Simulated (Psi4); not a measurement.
# wB97M-V/6-31G(d) (spherical functions, sweep point 4) run of CSeO (SMILES O=C=[Se])

What is the vertical ionisation energy of CSeO at wB97M-V/6-31G* (spherical functions, sweep point 4)? 

The calculation is run with Psi4 1.11.

6 further runs of the same task are left out: 1 that didn't finish, 5 set aside as unsound or not needed.

## Step 1: The system as given

CSeO: 3 atoms, total charge 0, spin state singlet. As SMILES, `O=C=[Se]`. The coordinates come from a PBE0-D4/def2-TZVP relaxation.

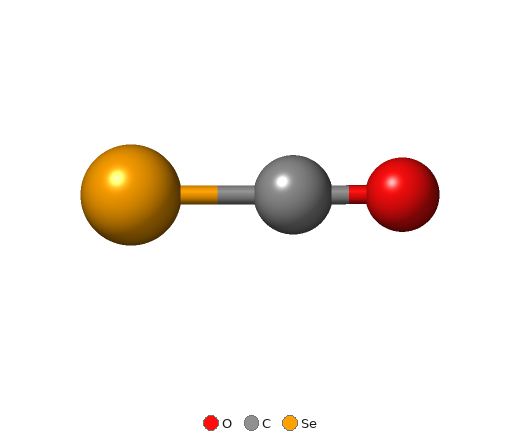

The structure, seen from a chosen angle (oxygen red, carbon grey, selenium orange).

## Step 2: A single-point energy at wB97M-V/6-31G(d) (spherical functions, sweep point 4)

Input file calc.dat:

```
memory 1600 MB

molecule m {
  0 1
  O     -0.819960     0.994920    -0.346520
  C     -0.114120     0.138480    -0.048230
  Se     0.934090    -1.133390     0.394750
  symmetry c1
}

set basis 6-31G*
set puream true
set scf_type pk
set dft_radial_points 99
set dft_spherical_points 590
set d_convergence 1e-05
set e_convergence 1e-05

energy('wb97m-v')
print_variables()
```

The run is started by

```
psi4 calc.dat calc.out -n 1
```

calc.out:

```text
[...]
  Running in c1 symmetry.
[...]
  Nuclear repulsion =  135.757233553286994
[...]
  Multiplicity = 1
[...]
  Nalpha       = 24
  Nbeta        = 24
[...]
    Number of basis functions: 60
[...]
   @RKS iter   1: -2513.75135124156532   -2.25682e+00   3.36549e-02 ADIIS/DIIS
[...]
   @RKS iter   8: -2514.42867314476234   -1.12033e-06   2.65247e-06 DIIS
[...]
    Orbital Energies [Eh]
    ---------------------
    Doubly Occupied:
       1A   -454.519803     2A    -58.412476     3A    -52.344174
       4A    -52.341419     5A    -52.341419     6A    -19.454278
       7A    -10.532083     8A     -8.045126     9A     -5.951524
      10A     -5.939166    11A     -5.939166    12A     -2.252940
      13A     -2.247661    14A     -2.247661    15A     -2.237845
      16A     -2.237845    17A     -1.285830    18A     -0.903537
      19A     -0.669729    20A     -0.590773    21A     -0.590773
      22A     -0.558870    23A     -0.367090    24A     -0.367090
[...]
  @RKS Final Energy: -2514.42867314476234
   => Energetics <=
    Nuclear Repulsion Energy =            135.7572335532869943
    One-Electron Energy =               -3766.4168535305479963
    Two-Electron Energy =                1195.7452966994994767
    DFT Exchange-Correlation Energy =     -79.7141601449306165
    Empirical Dispersion Energy =           0.0000000000000000
    VV10 Nonlocal Energy =                  0.1998102779300347
    Total Energy =                      -2514.4286731447623424
[...]
 Multipole Moments:
 ------------------------------------------------------------------------------------
     Multipole            Electronic (a.u.)      Nuclear  (a.u.)        Total (a.u.)
 ------------------------------------------------------------------------------------
 L = 1.  Multiply by 2.5417464519 to convert [e a0] to [Debye]
 Dipole X            :         -0.0000198            0.0000204            0.0000006
 Dipole Y            :         -0.0000032            0.0000033            0.0000001
 Dipole Z            :         -7.0488089            6.9137847           -0.1350242
 Magnitude           :                                                    0.1350242
[...]
```

Wall time 18 s (1 thread of Intel Xeon at 2.70GHz, shared host); peak memory 0.81 GiB.

## Step 3: The doublet cation, same level

Input file input.dat:

```
memory 1600 MB

molecule geom {
  1 2
  O     -0.819960     0.994920    -0.346520
  C     -0.114120     0.138480    -0.048230
  Se     0.934090    -1.133390     0.394750
  symmetry c1
}

set reference uks
set puream true
set scf_type pk
set dft_radial_points 99
set dft_spherical_points 590
set d_convergence 1e-05
set e_convergence 1e-05
set maxiter 100

e_tot, wfn = energy("wb97m-v/6-31G*", return_wfn=True)
```

The run is started by

```
psi4 -n 1 input.dat output.dat
```

output.dat:

```text
[...]
  Running in c1 symmetry.
[...]
  Nuclear repulsion =  135.757233553286994
[...]
  Multiplicity = 2
[...]
  Nalpha       = 24
  Nbeta        = 23
[...]
    Number of basis functions: 60
[...]
   @UKS iter   1: -2513.47973686138721   -1.98521e+00   3.24557e-02 ADIIS/DIIS
[...]
   @UKS iter   8: -2514.04741566548228   -3.18631e-06   7.83469e-06 DIIS
[...]
   @S^2 Observed:                7.580474202E-01
[...]
    Orbital Energies [Eh]
    ---------------------
    Alpha Occupied:
       1A   -454.853961     2A    -58.744109     3A    -52.677404
       4A    -52.675251     5A    -52.671716     6A    -19.748579
       7A    -10.806682     8A     -8.376730     9A     -6.281259
      10A     -6.279505    11A     -6.264191    12A     -2.586011
      13A     -2.584602    14A     -2.572400    15A     -2.571495
      16A     -2.568284    17A     -1.561723    18A     -1.220555
      19A     -0.940059    20A     -0.867351    21A     -0.857410
      22A     -0.853067    23A     -0.690718    24A     -0.657120
    Alpha Virtual:
      25A     -0.224574    26A     -0.213224    27A     -0.158767
[...]
  @UKS Final Energy: -2514.04741566548228
   => Energetics <=
    Nuclear Repulsion Energy =            135.7572335532869943
    One-Electron Energy =               -3751.5227928390854686
    Two-Electron Energy =                1181.0708330719464811
    DFT Exchange-Correlation Energy =     -79.5500541664373770
    Empirical Dispersion Energy =           0.0000000000000000
    VV10 Nonlocal Energy =                  0.1973647148076215
    Total Energy =                      -2514.0474156654818216
[...]
 Multipole Moments:
 ------------------------------------------------------------------------------------
     Multipole            Electronic (a.u.)      Nuclear  (a.u.)        Total (a.u.)
 ------------------------------------------------------------------------------------
 L = 1.  Multiply by 2.5417464519 to convert [e a0] to [Debye]
 Dipole X            :         -0.0000186            0.0000204            0.0000019
 Dipole Y            :         -0.0000032            0.0000033            0.0000001
 Dipole Z            :         -6.8500651            6.9137847            0.0637196
 Magnitude           :                                                    0.0637196
[...]
```

It took 22 s on 1 thread of Intel Xeon at 2.70GHz, shared host; peak memory 0.81 GiB.

## Step 4: Summary of results

At wB97M-V/6-31G* (spherical functions, sweep point 4):

```
                                          quantity           value
                        singlet CSeO: total energy  -2514.42867 Eh
                       singlet CSeO: dipole moment          0.34 D
                         singlet CSeO: HOMO energy        -9.99 eV
                         singlet CSeO: LUMO energy         1.45 eV
                       singlet CSeO: HOMO–LUMO gap        11.44 eV
                      doublet cation: total energy  -2514.04742 Eh
doublet cation: HOMO energy (highest over α and β)       -17.48 eV
 doublet cation: LUMO energy (lowest over α and β)       -10.75 eV
                              doublet cation: ⟨S²⟩           0.758
vertical ionisation energy (to the doublet cation)       10.375 eV
```

In words: The vertical ionisation energy comes to 10.37 eV (1001 kJ/mol). The negative HOMO energy of the first species, 9.99 eV, lies 0.39 eV below that difference.
